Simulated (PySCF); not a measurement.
# Geometry relaxation, with input and output: ZnO

- system: ZnO, SMILES [O]=[Zn]
- method: PBE0-D3(BJ)/def2-SVP geometry optimisation, gas phase (PySCF 2.14.0)

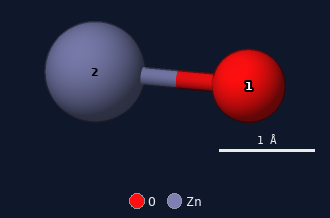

**Figure 1.** The structure as given in the input (ball-and-stick view, seen at an oblique angle; atoms are numbered from 1 in the order of the input). Sticks mark near contacts. Bond lengths as drawn: O–Zn 1.69 Å.

**Input**
```
{"job": {"xc": "PBE0", "basis": "def2-SVP", "d3": "d3bj", "grid": 1, "shake": 0.03, "kind": "geom"}, "charge": 0, "multiplicity": 1}
O      0.867160    -0.082990     0.007510
Zn    -0.817450    -0.004720    -0.029730
```

The first line tells a small driver script what to run in PySCF; the rest is the geometry in Å.

Run on 1 CPU thread, shared host.

Run as:
```bash
OMP_NUM_THREADS=1 python <driver script> task.json out
```

**Output**
```
step   0  E = -1853.84153077  max force = 0.003993
step   1  E = -1853.84155743  max force = 0.000939
step   2  E = -1853.84155899  max force = 0.000069
optimisation converged
```

**Trajectory as extended XYZ (Å, eV, eV/Å), 3 frames, from step=0 to step=2**
```
2
Properties=species:S:1:pos:R:3:forces:R:3 step=0 energy=-50445.59751
O     0.8672   -0.0830    0.0075    0.2053  -0.0061   0.0036
Zn   -0.8175   -0.0047   -0.0297   -0.2053   0.0061  -0.0036
2
Properties=species:S:1:pos:R:3:forces:R:3 step=1 energy=-50445.59824
O     0.8700   -0.0815    0.0072    0.0483   0.0014  -0.0001
Zn   -0.8203   -0.0062   -0.0294   -0.0483  -0.0014   0.0001
2
Properties=species:S:1:pos:R:3:forces:R:3 step=2 energy=-50445.59828
O     0.8711   -0.0794    0.0065   -0.0011   0.0035  -0.0013
Zn   -0.8214   -0.0083   -0.0287    0.0011  -0.0035   0.0013
```

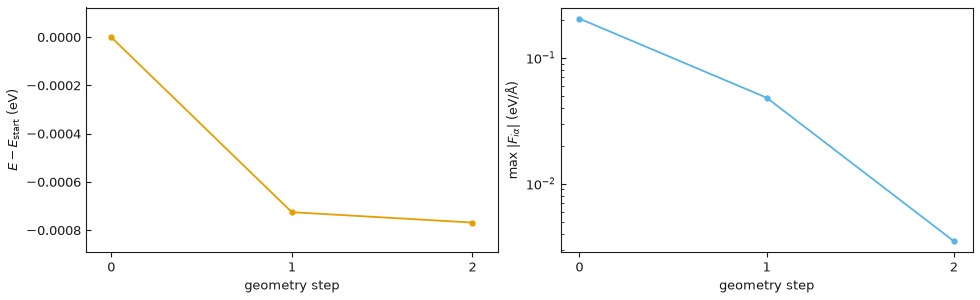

**Figure 2.** Progress of the relaxation, step by step (steps are counted from 0). The atoms keep their places after the best rigid fit (all moves are under 0.005 Å). Among the contacts that change: O1–Zn2 1.687 → 1.694 Å. The energy falls by 0.001 eV in 2 geometry steps. The largest force component goes from 0.21 to 0.0035 eV/Å. (Atoms are counted from 1 in the order of the input.)

**Summary**

```tsv
quantity	value
outcome	converged
total energy	−1853.841559 hartree
dipole moment	5.58 D
point group	Cinfv
wall time	2 s
peak memory	0.24 GiB
```

Hardware used: one thread of Arm Neoverse V1. The machine was shared with other jobs.
